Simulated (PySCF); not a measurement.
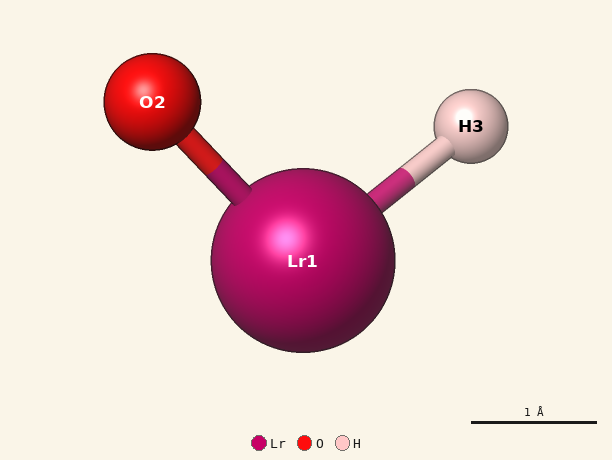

Orthographic view. Distant atoms are faded towards the background colour. Charge 0, singlet. The geometry was computed by an optimisation with PBE0/RSC97/def2-TZVP with core potentials.

Write a Z-matrix (Å, degrees) in the order of the atom numbers, with these reference atoms: 2 to 1; 3 to 1, 2.

```
Lr 
O    1   1.827
H    1   1.922   2   101.6
```

The search tried a few shapes and spins; others may lie lower.

Run time: the run behind this (3 atoms in its input) needed 41 s of wall time on 4 threads (processor not recorded).
